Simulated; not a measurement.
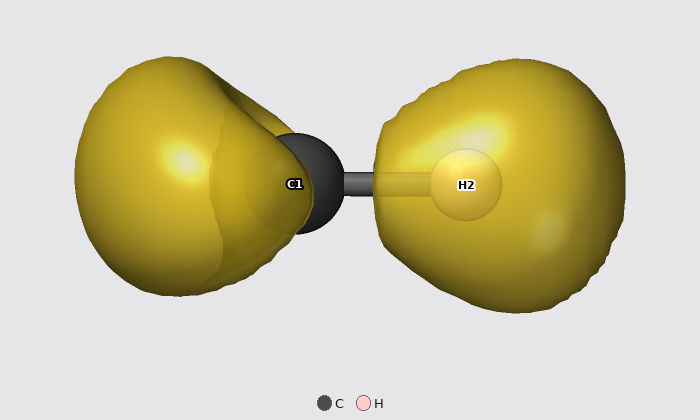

Figure. CH (doublet). Isosurface of the ELF at 0.9 (yellow), seen from one side. Only the valence region is drawn (cores and ρ < 0.01 e/Å³ removed).

Geometry: PBE0-D4/def2-TZVP; ⟨S²⟩ = 0.89, above the pure value of 0.75.

Level of theory: UKS PBE0-D4/def2-TZVPP.

Input file:

```
crystal:
  periodic: [false, false, false]
  atoms:
    - {symbol: C, position_ang: [0.000000, -0.000000, 0.161066]}
    - {symbol: H, position_ang: [-0.000000, 0.000000, -0.961438]}
basis:
  gaussian: {orbitals: def2-TZVPP}
magnetization: {spin_polarized: true, initial_magnetization: 1}
hamiltonian: {xc: pbe0, dispersion: d4}
output: {orbitals: {seedname: orbitals}}
```

Run with:

```sh
dft run in.yaml --threads 2 --pin off --events-out ev --progress --plain --max-ram 20480MiB --backend cpu
```

Describe the localisation domains.

Answer. At this value the surface marks out one region around a hydrogen nucleus and one lobe on C, pointing away from the bonds (non-bonding electrons).

Values along some short contacts:
C–H (1.12 Å): the ELF climbs to about 1 towards the hydrogen, as it does in any bond to H: an ordinary covalent bond to hydrogen.

Run time: a run of the PBE0-D4/def2-TZVPP single point behind this (2 atoms in its input) needed 0.45 s of wall time on 2 threads of AMD EPYC 7R13. The host was shared, and the program was a development build.
